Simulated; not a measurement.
## Nudged elastic band of C$_{2}$H$_{10}$AlBGe (part 2 of 2)

C$_{2}$H$_{10}$AlBGe, SMILES C[BH][Al]([CH3])[GeH3]; RKS LDA/def2-SVP. One setting was made poor on purpose. It belongs to a series of runs on one base structure; here: band between the two ends.

Geometry of the input (Å):
```
C  -1.7723  -0.9908  1.8219
B  -0.4616  -0.2063  1.5831
Al 0.6027  0.0437  -0.2142
C  2.2004  -0.9597  -0.7305
Ge -0.2205  1.7907  -1.7519
H  -1.9381  -1.3361  2.8655
H  -2.0565  -1.7807  1.0973
H  -2.5179  -0.1584  1.6831
H  -0.0671  0.4637  2.5398
H  1.9602  -2.0421  -0.8332
H  2.9765  -0.8912  0.0646
H  2.6489  -0.6136  -1.6846
H  0.7719  2.2091  -2.8694
H  -1.5004  1.3169  -2.4963
H  -0.6482  3.1043  -1.0460
```

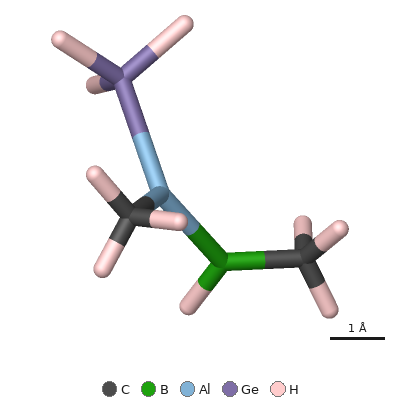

**Figure 1.** The input geometry (stick view, seen at a tilt). Sticks mark near contacts.

```
Total energy: -65871.68317740 eV, -2420.7397073391 hartree
Atom 0 at    -1.909107    -0.808687     1.859205 Å, force     0.016160     0.005708    -0.013594 eV/Å
Atom 1 at    -0.430235    -0.891196     1.426961 Å, force     0.028116    -0.028979     0.029163 eV/Å
Atom 2 at     0.582105     0.040076    -0.236237 Å, force     0.006327     0.003075    -0.004972 eV/Å
Atom 3 at     2.479323    -0.290482    -0.549104 Å, force    -0.001269     0.001327     0.000969 eV/Å
Atom 4 at    -0.489857     1.512589    -1.899929 Å, force    -0.008155    -0.004031     0.009038 eV/Å
Atom 5 at    -1.937785    -0.465655     2.923780 Å, force    -0.000686     0.011438    -0.003736 eV/Å
Atom 6 at    -2.307067    -1.850832     1.941472 Å, force    -0.003986     0.001175    -0.010535 eV/Å
Atom 7 at    -2.608722    -0.194756     1.258143 Å, force     0.004608     0.015605    -0.022699 eV/Å
Atom 8 at     0.281979    -1.597788     2.144544 Å, force    -0.018131     0.014258    -0.016222 eV/Å
Atom 9 at     2.577458    -1.253869    -1.104895 Å, force     0.001037    -0.002314    -0.000450 eV/Å
Atom 10 at     3.059345    -0.417554     0.390737 Å, force    -0.001841    -0.004285     0.005186 eV/Å
Atom 11 at     2.966823     0.486989    -1.174397 Å, force     0.009202    -0.001419     0.003443 eV/Å
Atom 12 at     0.486019     2.019610    -2.996892 Å, force    -0.009554    -0.005354     0.008494 eV/Å
Atom 13 at    -1.669325     0.861366    -2.672748 Å, force    -0.010844    -0.004378     0.009045 eV/Å
Atom 14 at    -1.102855     2.799590    -1.281241 Å, force    -0.010983    -0.001824     0.006870 eV/Å
Dipole moment:    -0.023392    -0.253389     0.346977 e Å
this run last wrote the band of iteration 46 to [file]
```

The last band as extended XYZ (Å, eV, eV/Å):
```
15
Properties=species:S:1:pos:R:3:forces:R:3 image=0 energy=-65871.85342
C    -1.7723   -0.9908    1.8219    0.0069  -0.0021   0.0039
B    -0.4616   -0.2063    1.5831   -0.0027  -0.0080  -0.0013
Al    0.6027    0.0437   -0.2142   -0.0004   0.0036  -0.0058
C     2.2004   -0.9597   -0.7305    0.0025  -0.0011   0.0012
Ge   -0.2205    1.7907   -1.7519   -0.0002   0.0012  -0.0016
H    -1.9381   -1.3361    2.8655   -0.0021   0.0001  -0.0030
H    -2.0565   -1.7807    1.0973   -0.0012   0.0024   0.0004
H    -2.5179   -0.1584    1.6831   -0.0014   0.0017   0.0002
H    -0.0671    0.4637    2.5398    0.0009   0.0036   0.0037
H     1.9602   -2.0421   -0.8332   -0.0009   0.0000   0.0007
H     2.9765   -0.8912    0.0646   -0.0006  -0.0003  -0.0002
H     2.6489   -0.6136   -1.6846    0.0001  -0.0003   0.0003
H     0.7719    2.2091   -2.8694    0.0006  -0.0003   0.0021
H    -1.5004    1.3169   -2.4963   -0.0013  -0.0017  -0.0014
H    -0.6482    3.1043   -1.0460   -0.0003   0.0011   0.0008
15
Properties=species:S:1:pos:R:3:forces:R:3 image=1 energy=-65871.77669
C    -1.8540   -0.9270    1.8960    0.0110  -0.0228  -0.0077
B    -0.4172   -0.4558    1.5709    0.0074   0.0249   0.0119
Al    0.5593   -0.0229   -0.2544    0.0003  -0.0099   0.0012
C     2.3203   -0.7435   -0.7064   -0.0052  -0.0156  -0.0058
Ge   -0.3521    1.6680   -1.8106   -0.0030  -0.0030   0.0102
H    -2.0936   -1.0812    2.9681   -0.0031  -0.0520  -0.0118
H    -2.2289   -1.7814    1.2916   -0.0016   0.0060  -0.0554
H    -2.4828   -0.0695    1.5340    0.0247   0.0091   0.0168
H     0.2854   -0.1302    2.5316   -0.0119   0.1127   0.0196
H     2.2662   -1.8175   -0.9929   -0.0008  -0.0177  -0.0036
H     2.9869   -0.6939    0.1841   -0.0072  -0.0101  -0.0032
H     2.8085   -0.1944   -1.5386   -0.0052  -0.0144  -0.0066
H     0.6347    2.1147   -2.9233    0.0004  -0.0026   0.0141
H    -1.5900    1.1077   -2.5677   -0.0028  -0.0001   0.0070
H    -0.8648    2.9762   -1.1527   -0.0029  -0.0045   0.0134
15
Properties=species:S:1:pos:R:3:forces:R:3 image=2 energy=-65871.70715
C    -1.8881   -0.7769    1.9049    0.0152   0.0149  -0.0125
B    -0.3893   -0.6267    1.5678    0.0263   0.0074   0.0357
Al    0.5658    0.0294   -0.2431    0.0053   0.0107   0.0045
C     2.3880   -0.5370   -0.6666   -0.0087  -0.0061  -0.0019
Ge   -0.4416    1.6030   -1.8534   -0.0076   0.0034   0.0112
H    -2.1309   -0.7436    2.9890   -0.0228   0.0115  -0.0129
H    -2.1022   -1.8379    1.5971    0.0526  -0.0056  -0.0104
H    -2.6016   -0.1593    1.3208    0.0001  -0.0096  -0.0404
H     0.4048   -0.9513    2.4534   -0.0143   0.0040   0.0046
H     2.4120   -1.5738   -1.0743   -0.0155  -0.0103   0.0005
H     3.0161   -0.5547    0.2523   -0.0065  -0.0109   0.0004
H     2.8766    0.1205   -1.4167    0.0007  -0.0131  -0.0042
H     0.5308    2.0751   -2.9684   -0.0063  -0.0009   0.0114
H    -1.6497    0.9807   -2.6095   -0.0069  -0.0004   0.0094
H    -1.0127    2.9018   -1.2241   -0.0117   0.0051   0.0047
15
Properties=species:S:1:pos:R:3:forces:R:3 image=3 energy=-65871.68313
C    -1.9091   -0.8087    1.8592    0.0162   0.0057  -0.0136
B    -0.4302   -0.8912    1.4270    0.0281  -0.0290   0.0292
Al    0.5821    0.0401   -0.2362    0.0063   0.0031  -0.0050
C     2.4793   -0.2905   -0.5491   -0.0013   0.0013   0.0010
Ge   -0.4899    1.5126   -1.8999   -0.0082  -0.0040   0.0090
H    -1.9378   -0.4657    2.9238   -0.0007   0.0114  -0.0037
H    -2.3071   -1.8508    1.9415   -0.0040   0.0012  -0.0105
H    -2.6087   -0.1948    1.2581    0.0046   0.0156  -0.0227
H     0.2820   -1.5978    2.1445   -0.0181   0.0143  -0.0162
H     2.5775   -1.2539   -1.1049    0.0010  -0.0023  -0.0004
H     3.0593   -0.4176    0.3907   -0.0018  -0.0043   0.0052
H     2.9668    0.4870   -1.1744    0.0092  -0.0014   0.0034
H     0.4860    2.0196   -2.9969   -0.0096  -0.0054   0.0085
H    -1.6693    0.8614   -2.6727   -0.0108  -0.0044   0.0090
H    -1.1029    2.7996   -1.2812   -0.0110  -0.0018   0.0069
15
Properties=species:S:1:pos:R:3:forces:R:3 image=4 energy=-65871.71058
C    -1.9139   -0.8685    1.8567    0.0103   0.0022  -0.0205
B    -0.5212   -1.1076    1.2358    0.0108  -0.0404  -0.0026
Al    0.5630    0.0415   -0.2200   -0.0003  -0.0079  -0.0077
C     2.5054   -0.0934   -0.3574   -0.0066   0.0089   0.0084
Ge   -0.4842    1.4288   -1.9693   -0.0102  -0.0079   0.0026
H    -1.6782   -0.2291    2.7521    0.0524  -0.0074  -0.0109
H    -2.4040   -1.7739    2.2752   -0.0222   0.0161  -0.0089
H    -2.6333   -0.2694    1.2605    0.0128   0.0386  -0.0040
H     0.0994   -2.0919    1.6429   -0.0145  -0.0045   0.0013
H     2.6937   -0.9623   -1.0355    0.0031   0.0058   0.0062
H     3.0299   -0.3223    0.5944   -0.0095   0.0046   0.0135
H     2.9864    0.7837   -0.8395    0.0017   0.0099   0.0126
H     0.5063    1.9608   -3.0402   -0.0076  -0.0096   0.0054
H    -1.6321    0.7491   -2.7618   -0.0123  -0.0034   0.0013
H    -1.1390    2.7039   -1.3645   -0.0078  -0.0051   0.0034
15
Properties=species:S:1:pos:R:3:forces:R:3 image=5 energy=-65871.78268
C    -1.8324   -0.8277    1.9904    0.0194   0.0092   0.0156
B    -0.6127   -1.1490    1.0960   -0.0050  -0.0210  -0.0196
Al    0.5726    0.0530   -0.1763    0.0039   0.0019   0.0101
C     2.5253    0.0035   -0.1845    0.0014   0.0113   0.0127
Ge   -0.4348    1.3435   -2.0284   -0.0030  -0.0068   0.0079
H    -1.7372    0.0756    2.6311    0.0082   0.0486  -0.0237
H    -2.2542   -1.6711    2.5747    0.0178   0.0248   0.0435
H    -2.6099   -0.5218    1.2393    0.0146  -0.0268  -0.0079
H    -0.3199   -2.3410    0.9702   -0.0558  -0.0420  -0.0918
H     2.8078   -0.7800   -0.9287   -0.0033   0.0094   0.0090
H     2.9898   -0.2855    0.7810    0.0045   0.0081   0.0118
H     2.9850    0.9489   -0.5427    0.0044   0.0115   0.0114
H     0.5782    1.8703   -3.0805   -0.0012  -0.0126   0.0073
H    -1.5407    0.6145   -2.8362   -0.0023  -0.0112   0.0112
H    -1.1387    2.6162   -1.4758   -0.0037  -0.0043   0.0024
15
Properties=species:S:1:pos:R:3:forces:R:3 image=6 energy=-65871.85837
C    -1.5690   -0.5578    2.2008    0.0013   0.0003  -0.0040
B    -0.9387   -1.0828    0.8907   -0.0004   0.0022  -0.0014
Al    0.4967   -0.1534   -0.3349    0.0030  -0.0012  -0.0006
C     2.4029   -0.5799   -0.4256    0.0059  -0.0120  -0.0040
Ge   -0.3079    1.5675   -1.9115   -0.0048   0.0010  -0.0014
H    -1.0321    0.2283    2.7694    0.0012  -0.0007   0.0022
H    -1.9684   -1.3364    2.8861   -0.0011   0.0002  -0.0010
H    -2.4875   -0.0617    1.7778   -0.0008  -0.0023   0.0006
H    -1.4353   -2.1188    0.4429   -0.0004   0.0027   0.0026
H     2.5848   -1.1823   -1.3465   -0.0017   0.0111   0.0106
H     2.7780   -1.1684    0.4377   -0.0012   0.0076  -0.0077
H     3.0218    0.3382   -0.5305   -0.0048  -0.0068   0.0023
H     0.6797    1.9400   -3.0493   -0.0006  -0.0008   0.0015
H    -1.6482    1.2144   -2.6090    0.0019  -0.0008   0.0014
H    -0.5986    2.9024   -1.1689    0.0023  -0.0006  -0.0010
```

Results in brief:

| quantity | value |
| --- | --- |
| outcome | converged |
| highest image above the start | 0.170 eV |
| highest image above the end | 0.175 eV |
| wall time | 4.7 min (CPU time 9 min) |
| peak memory | 0.21 GiB |

Remarks:

A deliberately poor setting: step length. Whether the highest image is a saddle point, and of what order, was not checked.

Hardware used: 2 threads of Intel Xeon Platinum 8488C (Sapphire Rapids). The host was shared, and the program was a development build.
